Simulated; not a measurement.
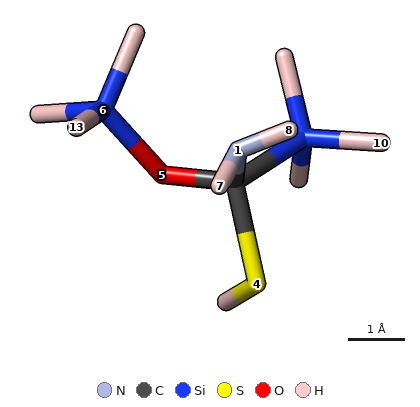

**Figure 1.** The input geometry (stick view, seen at a tilt; atoms are numbered from 1 in the order of the input).

**Run report: CH₉NOSSi₂, nudged elastic band**

System: CH₉NOSSi₂, SMILES NC([SiH3])(S)O[SiH3].
Method: RKS PBE0-D4/def2-SVP.

One setting was made poor on purpose. It belongs to a series of runs on one base structure; here: band between the two ends. Figures and captions count atoms from 1; the log counts them from 0 in places.

Log:
```
Engine: dft, x86_64-unknown-linux-gnu
Functional definition: PBE0
  parameter a = 0.25
  parameter kappa = 0.804
  parameter beta = 0.06672455060314922
  exchange = (1 - a)*pbe_x(kappa = kappa, mu = beta*pi^2/3) + a*exact_x
  correlation = pbe_c(beta = beta)
1486 factors; integrals over basis functions are off by at most 4.8e-4 eV
mean field evaluation 1: about -31278.9421 eV, gradient 5.1e1 eV
mean field evaluation 2: about -31273.1059 eV, gradient 7.4e1 eV
mean field evaluation 4: about -31283.8874 eV, gradient 4.1e0 eV
mean field evaluation 8: about -31283.9489 eV, gradient 2.1e-1 eV
mean field evaluation 16: about -31283.9490 eV, gradient 3.0e-5 eV
mean field -31283.94899220 eV, -1149.6639204410 hartree, gradient 3.0e-5 eV, S^2 0.000000; 0 other end points of the search recorded, 0 dependent functions left out
the calculation of the forces begins
reference -31283.94902500 eV, -1149.6639216464 hartree; 37, 37 occupied and 104, 104 virtual orbitals, 1486 factors
1486 factors; integrals over basis functions are off by at most 6.0e-4 eV
mean field evaluation 32: about -31283.9272 eV, gradient 3.4e-5 eV
mean field -31283.92715423 eV, -1149.6631179106 hartree, gradient 3.4e-5 eV, S^2 0.000000; 0 other end points of the search recorded, 0 dependent functions left out
the calculation of the forces begins
reference -31283.92718719 eV, -1149.6631191216 hartree; 37, 37 occupied and 104, 104 virtual orbitals, 1486 factors
NEB end point (image 0): max|allowed force component| = 7.979e-3 eV/Å (the criterion of neb.relax_end_points is 1.000e-2)
NEB end point (image 2): max|allowed force component| = 1.299e-2 eV/Å (the criterion of neb.relax_end_points is 1.000e-2)
1486 factors; integrals over basis functions are off by at most 5.0e-4 eV
mean field -31282.79501158 eV, -1149.6215124356 hartree, gradient 2.8e-5 eV, S^2 0.000000; 0 other end points of the search recorded, 0 dependent functions left out
the calculation of the forces begins
reference -31282.79504424 eV, -1149.6215136359 hartree; 37, 37 occupied and 104, 104 virtual orbitals, 1486 factors
NEB iter   1: max|band force component| = 1.989e0 eV/Å  barrier→ = 1.1590 eV  barrier← = 1.1373 eV  Δτ_max = 0.1981 Å  (81 SCF iters)
these checks for a lower state are left out or cut short: starts, cluster_reference, orbital_swaps, neighbouring_geometries, increment
1486 factors; integrals over basis functions are off by at most 5.8e-4 eV
mean field -31283.27840976 eV, -1149.6392769912 hartree, gradient 1.1e-5 eV, S^2 0.000000; 0 other end points of the search recorded, 0 dependent functions left out
the calculation of the forces begins
reference -31283.27844252 eV, -1149.6392781949 hartree; 37, 37 occupied and 104, 104 virtual orbitals, 1486 factors
NEB iter   2: max|band force component| = 1.349e0 eV/Å  barrier→ = 0.6786 eV  barrier← = 0.6570 eV  Δτ_max = 0.2000 Å  (29 SCF iters)
[... from here on the SCF iterations and repeated set-up lines of each step are left out, up to the last step ...]
NEB iter   3: max|band force component| = 5.085e-1 eV/Å  barrier→ = 0.4622 eV  barrier← = 0.4406 eV  Δτ_max = 0.1974 Å  (29 SCF iters)
NEB iter   4: max|band force component| = 9.449e-1 eV/Å  barrier→ = 0.3917 eV  barrier← = 0.3700 eV  Δτ_max = 0.1006 Å  (29 SCF iters)
NEB iter   5: max|band force component| = 4.581e-1 eV/Å  barrier→ = 0.3215 eV  barrier← = 0.2998 eV  CI = image 1  Δτ_max = 0.1984 Å  (29 SCF iters)
NEB iter   6: max|band force component| = 3.622e-1 eV/Å  barrier→ = 0.3692 eV  barrier← = 0.3476 eV  CI = image 1  Δτ_max = 0.1992 Å  (29 SCF iters)
NEB iter   7: max|band force component| = 3.925e-1 eV/Å  barrier→ = 0.4399 eV  barrier← = 0.4182 eV  CI = image 1  Δτ_max = 0.1991 Å  (29 SCF iters)
NEB iter   8: max|band force component| = 5.682e-1 eV/Å  barrier→ = 0.4694 eV  barrier← = 0.4477 eV  CI = image 1  Δτ_max = 0.1512 Å  (29 SCF iters)
NEB iter   9: max|band force component| = 4.352e-1 eV/Å  barrier→ = 0.4509 eV  barrier← = 0.4293 eV  CI = image 1  Δτ_max = 0.0927 Å  (30 SCF iters)
NEB iter  10: max|band force component| = 1.857e-1 eV/Å  barrier→ = 0.4446 eV  barrier← = 0.4230 eV  CI = image 1  Δτ_max = 0.1153 Å  (29 SCF iters)
NEB iter  11: max|band force component| = 1.191e-1 eV/Å  barrier→ = 0.4369 eV  barrier← = 0.4153 eV  CI = image 1  Δτ_max = 0.0175 Å  (29 SCF iters)
NEB iter  12: max|band force component| = 8.589e-2 eV/Å  barrier→ = 0.4342 eV  barrier← = 0.4125 eV  CI = image 1  Δτ_max = 0.0437 Å  (30 SCF iters)
NEB iter  13: max|band force component| = 1.091e-1 eV/Å  barrier→ = 0.4282 eV  barrier← = 0.4066 eV  CI = image 1  Δτ_max = 0.0218 Å  (29 SCF iters)
NEB iter  14: max|band force component| = 1.154e-1 eV/Å  barrier→ = 0.4257 eV  barrier← = 0.4040 eV  CI = image 1  Δτ_max = 0.0437 Å  (30 SCF iters)
NEB iter  15: max|band force component| = 1.326e-1 eV/Å  barrier→ = 0.4192 eV  barrier← = 0.3976 eV  CI = image 1  Δτ_max = 0.0437 Å  (29 SCF iters)
NEB iter  16: max|band force component| = 1.498e-1 eV/Å  barrier→ = 0.4113 eV  barrier← = 0.3897 eV  CI = image 1  Δτ_max = 0.0873 Å  (29 SCF iters)
NEB iter  17: max|band force component| = 1.856e-1 eV/Å  barrier→ = 0.3916 eV  barrier← = 0.3699 eV  CI = image 1  Δτ_max = 0.1737 Å  (30 SCF iters)
NEB iter  18: max|band force component| = 2.454e-1 eV/Å  barrier→ = 0.3393 eV  barrier← = 0.3177 eV  CI = image 1  Δτ_max = 0.1992 Å  (29 SCF iters)
NEB iter  19: max|band force component| = 2.757e-1 eV/Å  barrier→ = 0.2679 eV  barrier← = 0.2463 eV  CI = image 1  Δτ_max = 0.1990 Å  (29 SCF iters)
NEB iter  20: max|band force component| = 2.828e-1 eV/Å  barrier→ = 0.2189 eV  barrier← = 0.1972 eV  CI = image 1  Δτ_max = 0.1983 Å  (29 SCF iters)
NEB iter  21: max|band force component| = 2.799e-1 eV/Å  barrier→ = 0.2110 eV  barrier← = 0.1894 eV  CI = image 1  Δτ_max = 0.2000 Å  (29 SCF iters)
NEB iter  22: max|band force component| = 1.903e-1 eV/Å  barrier→ = 0.2131 eV  barrier← = 0.1915 eV  CI = image 1  Δτ_max = 0.1985 Å  (28 SCF iters)
NEB iter  23: max|band force component| = 2.211e-1 eV/Å  barrier→ = 0.1798 eV  barrier← = 0.1582 eV  CI = image 1  Δτ_max = 0.0999 Å  (29 SCF iters)
NEB iter  24: max|band force component| = 1.308e-1 eV/Å  barrier→ = 0.1728 eV  barrier← = 0.1512 eV  CI = image 1  Δτ_max = 0.0517 Å  (29 SCF iters)
these checks for a lower state are left out or cut short: starts, cluster_reference, orbital_swaps, neighbouring_geometries, increment
1486 factors; integrals over basis functions are off by at most 5.1e-4 eV
mean field -31283.77623751 eV, -1149.6575718235 hartree, gradient 1.2e-5 eV, S^2 0.000000; 0 other end points of the search recorded, 0 dependent functions left out
the calculation of the forces begins
reference -31283.77626980 eV, -1149.6575730099 hartree; 37, 37 occupied and 104, 104 virtual orbitals, 1486 factors
1486 factors; integrals over basis functions are off by at most 5.1e-4 eV
mean field evaluation 224: about -31283.5810 eV, gradient 8.8e0 eV
mean field -31283.77623751 eV, -1149.6575718235 hartree, gradient 1.2e-5 eV, S^2 0.000000; 1 other end points of the search recorded, 0 dependent functions left out
the calculation of the forces begins
reference -31283.77626980 eV, -1149.6575730099 hartree; 37, 37 occupied and 104, 104 virtual orbitals, 1486 factors
NEB iter  25: max|band force component| = 4.301e-2 eV/Å  barrier→ = 0.1712 eV  barrier← = 0.1495 eV  CI = image 1  Δτ_max = 0.0000 Å  (58 SCF iters)
```

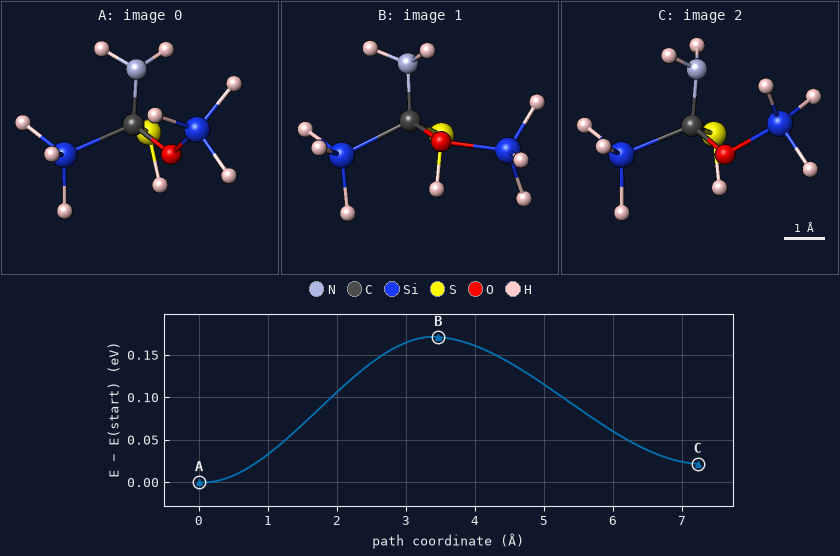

**Figure 2.** Images of the last band (counted from 0; ball-and-stick, seen at a tilt) above the energy along the path; the line is a cubic interpolation that uses the forces. The highest image is number 1, 0.171 eV above the start and 0.150 eV above the end (the climbing image); the end lies 0.022 eV above the start. The path is 7.23 Å long. The band converged in 25 iterations.

```
Total energy: -31284.16544111 eV, -1149.6718747920 hartree
Atom 0 at    -0.947132    -0.661899     1.388624 Å, force    -0.000217     0.023801    -0.025341 eV/Å
Atom 1 at    -0.203384    -0.429271     0.180023 Å, force     0.013021    -0.016254    -0.006016 eV/Å
Atom 2 at     1.133340    -1.754715    -0.185205 Å, force    -0.019945    -0.034371     0.026368 eV/Å
Atom 3 at    -1.479754    -0.453636    -1.187822 Å, force     0.018310    -0.003804     0.006570 eV/Å
Atom 4 at     0.452782     0.803995     0.233779 Å, force    -0.040180     0.030675     0.008130 eV/Å
Atom 5 at    -0.206793     2.289850    -0.234262 Å, force     0.030124    -0.009720    -0.006848 eV/Å
Atom 6 at    -0.793077     0.099495     2.042374 Å, force     0.015924    -0.019627     0.014528 eV/Å
Atom 7 at    -0.740227    -1.547238     1.840515 Å, force    -0.006603     0.005432    -0.006893 eV/Å
Atom 8 at     1.691383    -1.548752    -1.552974 Å, force     0.000620     0.013094     0.005137 eV/Å
Atom 9 at     0.504587    -3.106077    -0.082768 Å, force     0.002326    -0.011264    -0.008150 eV/Å
Atom 10 at     2.216447    -1.651522     0.839711 Å, force     0.004381     0.018331    -0.011025 eV/Å
Atom 11 at    -0.617174    -0.335610    -2.225692 Å, force    -0.006225     0.002410     0.002189 eV/Å
Atom 12 at    -1.561855     2.518003     0.345014 Å, force     0.004192     0.002893    -0.000675 eV/Å
Atom 13 at     0.757268     3.268029     0.342485 Å, force     0.001107     0.002880     0.011701 eV/Å
Atom 14 at    -0.228214     2.458647    -1.714403 Å, force    -0.016836    -0.004476    -0.009676 eV/Å
Dipole moment:     0.187744    -0.044050     0.158041 e Å
this run last wrote the band of iteration 25 to [file]
```

The last band as extended XYZ (Å, eV, eV/Å):
```
15
Properties=species:S:1:pos:R:3:forces:R:3 image=0 energy=-31284.33659
N    -0.7325   -0.3038    1.2458   -0.0049  -0.0048   0.0040
C    -0.3813   -0.4597   -0.1310   -0.0036  -0.0002  -0.0027
Si    1.2525   -1.4341   -0.3811   -0.0048  -0.0026   0.0006
S    -1.7306   -1.3937   -1.0154    0.0009   0.0023  -0.0038
O    -0.2475    0.7916   -0.7476    0.0080   0.0026   0.0068
Si    0.0165    2.1726    0.1917   -0.0016  -0.0014  -0.0040
H    -1.7329   -0.1578    1.3813    0.0012   0.0005  -0.0003
H    -0.4159   -1.0538    1.8530    0.0037   0.0029  -0.0057
H     1.4634   -1.6133   -1.8439    0.0017   0.0001   0.0005
H     1.1495   -2.7586    0.3045    0.0021   0.0004  -0.0005
H     2.3956   -0.6665    0.2044    0.0005  -0.0013  -0.0003
H    -1.3704   -1.0099   -2.2587   -0.0015  -0.0014   0.0059
H    -1.1746    2.5761    0.9933   -0.0009  -0.0002   0.0002
H     1.2140    2.0423    1.0718   -0.0005   0.0019  -0.0001
H     0.2724    3.2179   -0.8389   -0.0002   0.0011  -0.0007
15
Properties=species:S:1:pos:R:3:forces:R:3 image=1 energy=-31284.16541
N    -0.9471   -0.6619    1.3886   -0.0002   0.0238  -0.0253
C    -0.2034   -0.4293    0.1800    0.0130  -0.0163  -0.0060
Si    1.1333   -1.7547   -0.1852   -0.0199  -0.0344   0.0264
S    -1.4798   -0.4536   -1.1878    0.0183  -0.0038   0.0066
O     0.4528    0.8040    0.2338   -0.0402   0.0307   0.0081
Si   -0.2068    2.2898   -0.2343    0.0301  -0.0097  -0.0068
H    -0.7931    0.0995    2.0424    0.0159  -0.0196   0.0145
H    -0.7402   -1.5472    1.8405   -0.0066   0.0054  -0.0069
H     1.6914   -1.5488   -1.5530    0.0006   0.0131   0.0051
H     0.5046   -3.1061   -0.0828    0.0023  -0.0113  -0.0081
H     2.2164   -1.6515    0.8397    0.0044   0.0183  -0.0110
H    -0.6172   -0.3356   -2.2257   -0.0062   0.0024   0.0022
H    -1.5619    2.5180    0.3450    0.0042   0.0029  -0.0007
H     0.7573    3.2680    0.3425    0.0011   0.0029   0.0117
H    -0.2282    2.4586   -1.7144   -0.0168  -0.0045  -0.0097
15
Properties=species:S:1:pos:R:3:forces:R:3 image=2 energy=-31284.31494
N    -0.9721   -0.1612    1.0306   -0.0058   0.0130  -0.0122
C    -0.1404   -0.3982   -0.1259    0.0109   0.0026  -0.0110
Si    1.1984   -1.7499    0.0927    0.0059  -0.0079   0.0012
S    -1.3012   -0.9412   -1.4752   -0.0087  -0.0020   0.0013
O     0.5147    0.7767   -0.4858    0.0073  -0.0007   0.0012
Si   -0.1822    2.2651   -0.0555   -0.0028  -0.0027   0.0018
H    -0.5053   -0.3682    1.9105    0.0058  -0.0027   0.0106
H    -1.8740   -0.6274    1.0065   -0.0103  -0.0053   0.0054
H     1.9770   -1.9155   -1.1681   -0.0004  -0.0002   0.0012
H     0.5412   -3.0366    0.4699    0.0003  -0.0027  -0.0009
H     2.1112   -1.3326    1.2048    0.0007  -0.0010  -0.0005
H    -0.3989   -0.7571   -2.4602    0.0012  -0.0007   0.0005
H     0.0053    2.5905    1.3874   -0.0030   0.0035   0.0017
H     0.6210    3.2301   -0.8598    0.0007   0.0040  -0.0004
H    -1.6165    2.3749   -0.4424   -0.0018   0.0028   0.0001
```

The run was set up as follows.

Input file:
```yaml
crystal:
  periodic: [false, false, false]
  atoms:
    - { symbol: "N", position_ang: [-0.732468, -0.303786, 1.245842] }
    - { symbol: C, position_ang: [-0.381325, -0.459741, -0.130969] }
    - { symbol: Si, position_ang: [1.252499, -1.434124, -0.381138] }
    - { symbol: S, position_ang: [-1.73056, -1.393722, -1.015353] }
    - { symbol: O, position_ang: [-0.247465, 0.791574, -0.747564] }
    - { symbol: Si, position_ang: [0.016476, 2.172551, 0.191742] }
    - { symbol: H, position_ang: [-1.732941, -0.157781, 1.38125] }
    - { symbol: H, position_ang: [-0.415888, -1.053795, 1.853033] }
    - { symbol: H, position_ang: [1.46343, -1.613303, -1.843859] }
    - { symbol: H, position_ang: [1.149494, -2.758588, 0.30453] }
    - { symbol: H, position_ang: [2.395591, -0.666493, 0.204442] }
    - { symbol: H, position_ang: [-1.370408, -1.00988, -2.258707] }
    - { symbol: H, position_ang: [-1.174595, 2.576102, 0.993349] }
    - { symbol: H, position_ang: [1.21395, 2.042345, 1.071751] }
    - { symbol: H, position_ang: [0.272408, 3.21794, -0.83895] }
basis:
  gaussian: { orbitals: def2-SVP }
hamiltonian:
  xc: pbe0
  dispersion: d4
neb:
  order_check: false
  images: 1
  f_tol: 0.05
  max_iterations: 60
  initial_path: idpp
  climbing: true
  final_atoms:
    - { symbol: "N", position_ang: [-0.79517065, -0.23674277, 1.1598885] }
    - { symbol: C, position_ang: [-0.16083655, -0.38956539, -0.12846444] }
    - { symbol: Si, position_ang: [1.18964706, -1.74419704, -0.21972836] }
    - { symbol: S, position_ang: [-1.52559908, -0.84748245, -1.30776386] }
    - { symbol: O, position_ang: [0.43319685, 0.81125819, -0.50821313] }
    - { symbol: Si, position_ang: [-0.17893887, 2.26258022, 0.12834352] }
    - { symbol: H, position_ang: [-0.1941298, -0.4998517, 1.93736669] }
    - { symbol: H, position_ang: [-1.69127864, -0.7061594, 1.24915314] }
    - { symbol: H, position_ang: [1.75505077, -1.81902658, -1.59739836] }
    - { symbol: H, position_ang: [0.59571816, -3.0577012, 0.16986034] }
    - { symbol: H, position_ang: [2.2708865, -1.39728803, 0.75734342] }
    - { symbol: H, position_ang: [-0.79225313, -0.59125893, -2.40995218] }
    - { symbol: H, position_ang: [0.23910232, 2.49069256, 1.54117202] }
    - { symbol: H, position_ang: [0.48900924, 3.28503594, -0.72704757] }
    - { symbol: H, position_ang: [-1.65620619, 2.38900559, -0.01516074] }
```

Launch command:
```bash
dft run input.yaml --threads 2 --pin off --max-ram 3072MiB --backend cpu --events-out ev --progress --plain --runs-dir out
```

Results in brief:

- outcome: converged
- highest image above the start: 0.171 eV
- highest image above the end: 0.149 eV
- hardware: 2 threads of Intel Xeon (Sapphire Rapids), 16 GiB of memory available, shared host
- wall time: 2 min (CPU time 3.8 min)
- peak memory: 0.45 GiB

Notes:

A deliberately poor setting: few images. Whether the highest image is a saddle point, and of what order, was not checked.
